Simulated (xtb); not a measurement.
**SiH4O4 (SMILES O[Si](O)(O)O) at GFN0-xTB**

What is the energy change on altering one bond length of SiH4O4 at GFN0-xTB? 

The calculation is run with xtb 6.7.1.

11 further runs of the same task are left out: 11 set aside as unsound or not needed.

## Step 1: The structure to begin with

SiH4O4 has 9 atoms, charge 0, and is taken as a singlet. As SMILES, `O[Si](O)(O)O`. The coordinates come from a GFN2-xTB relaxation. This is one conformer, not always the lowest.

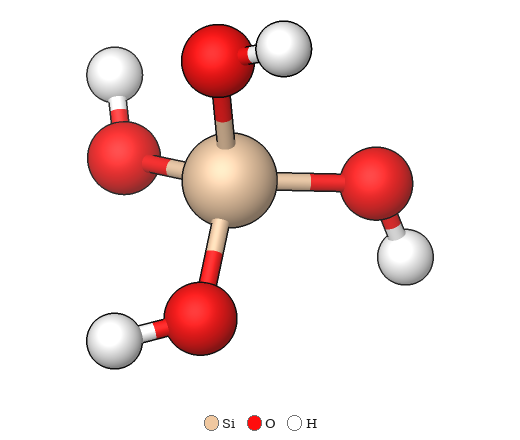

The structure, seen from a chosen angle (silicon light orange, oxygen red, hydrogen white).

## Step 2: Energy and forces at GFN0-xTB

Input file xtb.inp:

```
$chrg 0
$spin 0
$end
```

Input file coord:

```
$coord angs
     0.0007300    -0.0008100    -0.0000200  Si
    -0.0182200     0.0843300     1.6226900  O
    -0.8412900     0.2866400     2.0571900  H
     1.5631300    -0.0153400    -0.4456400  O
     2.1600600     0.5915400    -0.0180200  H
    -0.8633300     1.2645900    -0.5412600  O
    -1.1241400     1.2777700    -1.4571800  H
    -0.6778900    -1.3335500    -0.6339800  O
    -0.1990600    -2.1551600    -0.5837700  H
$end
```

Command:

```sh
$ xtb --grad --json -I xtb.inp --gfn 0 -P 1 -- coord > xtb.out
```

Log:

```text
* xtb version 6.7.1
[...]
          :  # basis functions                  34          :
[...]
          :  # electrons                        32          :
[...]
 Zeroth order Hamiltonian       ...        0 min,  0.000 sec ( 15.794%)
[...]
         ::                     SUMMARY                     ::
         :::::::::::::::::::::::::::::::::::::::::::::::::::::
         :: total energy             -17.061120527287 Eh    ::
         :: gradient norm              0.012077316726 Eh/a0 ::
         :: HOMO-LUMO gap              6.493034859558 eV    ::
         ::.................................................::
         :: H0 energy                -16.979404130547 Eh    ::
         :: repulsion energy           0.136438795041 Eh    ::
         :: electrostat energy        -0.216067403229 Eh    ::
         :: -> Gsolv                   0.000000000000 Eh    ::
         ::    -> Gsasa                0.000000000000 Eh    ::
         ::    -> Gshift               0.000000000000 Eh    ::
         :: dispersion energy         -0.002087788552 Eh    ::
         :: short-range corr.          0.000000000000 Eh    ::
         :: add. restraining           0.000000000000 Eh    ::
         :: total charge              -0.000000000000 e     ::
         :::::::::::::::::::::::::::::::::::::::::::::::::::::
[...]
        16        2.0000           -0.4293409             -11.6830 (HOMO)
        17                         -0.1907262              -5.1899 (LUMO)
[...]
     #   Z          covCN         q      C6AA      α(0)
     1  14          3.102     1.016   163.560    26.794
     2   8          1.576    -0.648    26.197     6.920
     3   1          0.812     0.394     0.495     1.104
     4   8          1.576    -0.648    26.194     6.919
     5   1          0.812     0.394     0.495     1.104
     6   8          1.576    -0.648    26.205     6.921
     7   1          0.812     0.394     0.494     1.104
     8   8          1.576    -0.649    26.224     6.923
     9   1          0.812     0.394     0.494     1.103
[...]
     #   Z sym  total        # sym  WBO       # sym  WBO       # sym  WBO
 ---------------------------------------------------------------------------
     1  14      4.330 --     8      1.082     4      1.081     6      1.081
                             2      1.081
     2   8      2.139 --     1      1.081     3      0.976
     3   1      0.984 --     2      0.976
     4   8      2.140 --     1      1.081     5      0.976
     5   1      0.984 --     4      0.976
     6   8      2.140 --     1      1.081     7      0.976
     7   1      0.984 --     6      0.976
     8   8      2.141 --     1      1.082     9      0.976
     9   1      0.984 --     8      0.976
 ---------------------------------------------------------------------------
[...]
          | TOTAL ENERGY              -17.061120527287 Eh   |
          | GRADIENT NORM               0.012077316726 Eh/α |
          | HOMO-LUMO GAP               6.493034859558 eV   |
           -------------------------------------------------
[...]
```

Standard error:

```text
normal termination of xtb
```

It took 0.03 s on 1 thread of Arm Neoverse N1, shared host.

## Step 3: The distorted shape

Input file coord:

```
$coord angs
    -0.2386730     0.4099740    -0.0251240  Si
    -0.2576230     0.4951140     1.5975860  O
    -1.0806930     0.6974240     2.0320860  H
     1.3237270     0.3954440    -0.4707440  O
     1.9206570     1.0023240    -0.0431240  H
    -1.1027330     1.6753740    -0.5663640  O
    -1.3635430     1.6885540    -1.4822840  H
    -0.9172930    -0.9227660    -0.6590840  O
    -0.1990600    -2.1551600    -0.5837700  H
$end
```

Command:

```sh
$ xtb coord --gfn0 --chrg 0 --grad > run.log 2> xtb.err
```

Log, shortened:

```text
* xtb version 6.7.1
[...]
          :  # basis functions                  34          :
[...]
          :  # electrons                        32          :
[...]
 Zeroth order Hamiltonian       ...        0 min,  0.000 sec ( 15.358%)
[...]
         ::                     SUMMARY                     ::
         :::::::::::::::::::::::::::::::::::::::::::::::::::::
         :: total energy             -17.010822297633 Eh    ::
         :: gradient norm              0.110183218989 Eh/a0 ::
         :: HOMO-LUMO gap              3.592945804260 eV    ::
         ::.................................................::
         :: H0 energy                -16.898512430136 Eh    ::
         :: repulsion energy           0.117273369913 Eh    ::
         :: electrostat energy        -0.227380831302 Eh    ::
         :: -> Gsolv                   0.000000000000 Eh    ::
         ::    -> Gsasa                0.000000000000 Eh    ::
         ::    -> Gshift               0.000000000000 Eh    ::
         :: dispersion energy         -0.002202406107 Eh    ::
         :: short-range corr.          0.000000000000 Eh    ::
         :: add. restraining           0.000000000000 Eh    ::
         :: total charge              -0.000000000000 e     ::
         :::::::::::::::::::::::::::::::::::::::::::::::::::::
[...]
        16        2.0000           -0.4293212             -11.6824 (HOMO)
        17                         -0.2972828              -8.0895 (LUMO)
[...]
          | TOTAL ENERGY              -17.010822297633 Eh   |
          | GRADIENT NORM               0.110183218989 Eh/α |
          | HOMO-LUMO GAP               3.592945804260 eV   |
           -------------------------------------------------
[...]
```

Standard error:

```text
normal termination of xtb
```

Run time: 0.026 s. Hardware: 1 thread of Arm Neoverse N1, shared host.

## Step 4: What came out

Level: GFN0-xTB.

```
                                                         quantity         value
                                        first shape: total energy  -17.06112 Eh
                                       first shape: dipole moment        0.02 D
                                         first shape: HOMO energy     -11.68 eV
                                         first shape: LUMO energy      -5.19 eV
                                       first shape: HOMO–LUMO gap       6.49 eV
                                   first shape: dispersion energy  -5.48 kJ/mol
                            first shape: largest force on an atom    0.265 eV/Å
                      first shape: mean polarisability (D4 model)    58.9 bohr³
                                    distorted shape: total energy  -17.01082 Eh
                                   distorted shape: dipole moment        0.68 D
                                     distorted shape: HOMO energy     -11.68 eV
                                     distorted shape: LUMO energy      -8.09 eV
                                   distorted shape: HOMO–LUMO gap       3.59 eV
                               distorted shape: dispersion energy  -5.78 kJ/mol
                        distorted shape: largest force on an atom    4.167 eV/Å
                  distorted shape: mean polarisability (D4 model)    60.1 bohr³
energy change with the O8–H9 bond stretched from 0.952 to 1.428 Å      1.369 eV
```

What this shows: With the O8–H9 bond stretched from 0.952 to 1.428 Å the energy rises by 1.37 eV (32 kcal/mol). The first shape isn't relaxed at this level, so the change isn't measured from a minimum. The largest force (first shape) is 0.27 eV/Å: the shape isn't a stationary point for this species at this level.
